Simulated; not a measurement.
## CHOSi: a changed input and its effect

System: CHOSi, multiplicity 2.
Method of run 1: UKS PBE-D4/def2-TZVPP.

The geometry comes from this level: PBE0-D4/def2-TZVP. Text and figures count atoms from 1; the logs count them from 0 in places.

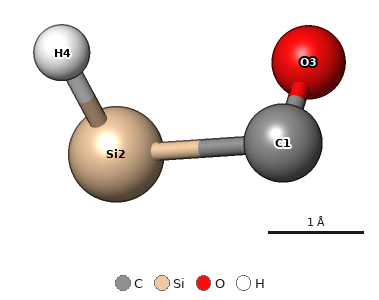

Fig. 1: The structure as given in the input (ball-and-stick view, seen at a tilt; atoms are numbered from 1 in the order of the input).

## The input, run 1
```yaml
crystal:
  periodic: [false, false, false]
  atoms:
    - {symbol: C, position_ang: [0.181325, -0.644251, 0.954113]}
    - {symbol: Si, position_ang: [-0.848170, -0.038603, -0.756290]}
    - {symbol: O, position_ang: [1.094109, -0.702466, 0.219211]}
    - {symbol: H, position_ang: [-0.427263, 1.385309, -0.417035]}
basis:
  gaussian: {orbitals: def2-TZVPP}
magnetization: {spin_polarized: true, initial_magnetization: 1}
hamiltonian: {xc: pbe, dispersion: d4}
```

Launched with:
```bash
dft run in.yaml --threads 2 --pin off --events-out ev --progress --plain --max-ram 4352MiB
```

Hardware: 2 threads of Arm Neoverse V2, 108 GiB of memory available, shared host.

## Output (run 1)
```
Functional definition: PBE
  parameter kappa = 0.804
  parameter beta = 0.06672455060314922
  exchange = pbe_x(kappa = kappa, mu = beta*pi^2/3)
  correlation = pbe_c(beta = beta)
678 factors; their error is unknown
mean field evaluation 1: about -10963.4333 eV, gradient 3.4e1 eV
mean field evaluation 2: about -10917.7279 eV, gradient 9.6e1 eV
mean field evaluation 4: about -10967.6847 eV, gradient 1.5e1 eV
mean field evaluation 8: about -10968.5337 eV, gradient 1.5e-1 eV
mean field evaluation 16: about -10968.5152 eV, gradient 2.5e-3 eV
mean field -10968.51524540 eV, -403.0855005419 hartree, gradient 7.3e-5 eV, S^2 0.759144; 1 other end points of the search recorded, 0 dependent functions left out
reference -10968.51527745 eV, -403.0855017198 hartree; 15, 14 occupied and 103, 104 virtual orbitals, 678 factors
Total energy: -10968.58456362 eV, -403.0880479393 hartree
```

The input of run 2 differs as follows (lines with − go, lines with + come):
```diff
-    - {symbol: C, position_ang: [0.181325, -0.644251, 0.954113]}
-    - {symbol: Si, position_ang: [-0.848170, -0.038603, -0.756290]}
-    - {symbol: O, position_ang: [1.094109, -0.702466, 0.219211]}
-    - {symbol: H, position_ang: [-0.427263, 1.385309, -0.417035]}
+    - {symbol: C, position_ang: [0.182677, -0.660107, 0.942733]}
+    - {symbol: Si, position_ang: [-0.850244, -0.023851, -0.752645]}
+    - {symbol: O, position_ang: [1.092274, -0.709811, 0.202942]}
+    - {symbol: H, position_ang: [-0.424705, 1.393771, -0.393029]}
```

Predict how the results change.

The energy is the same within 0.01 kcal/mol.

## Output (run 2)
```
Functional definition: PBE
  parameter kappa = 0.804
  parameter beta = 0.06672455060314922
  exchange = pbe_x(kappa = kappa, mu = beta*pi^2/3)
  correlation = pbe_c(beta = beta)
678 factors; their error is unknown
mean field evaluation 1: about -10963.4339 eV, gradient 3.4e1 eV
mean field evaluation 2: about -10917.8087 eV, gradient 9.6e1 eV
mean field evaluation 4: about -10967.6839 eV, gradient 1.5e1 eV
mean field evaluation 8: about -10968.5336 eV, gradient 1.5e-1 eV
mean field evaluation 16: about -10968.5151 eV, gradient 2.5e-3 eV
mean field -10968.51513438 eV, -403.0854964618 hartree, gradient 7.3e-5 eV, S^2 0.759157; 1 other end points of the search recorded, 0 dependent functions left out
reference -10968.51516642 eV, -403.0854976394 hartree; 15, 14 occupied and 103, 104 virtual orbitals, 678 factors
Total energy: -10968.58444880 eV, -403.0880437197 hartree
```

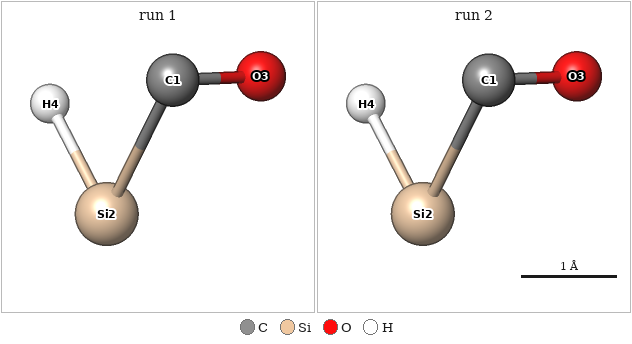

Fig. 2: The two input geometries at one scale (ball-and-stick view, seen at a tilt). No atom moves by more than 0.005 Å after the best rigid fit.

## The two runs side by side

| quantity | run 1 | run 2 |
| --- | --- | --- |
| outcome | converged | converged |
| total energy (hartree) | −403.088048 | −403.088044 |
| ⟨S²⟩ | 0.759 | 0.759 |
| basis functions | 118 | 118 |
| wall time (shared host) | 1.6 s | 1.6 s |
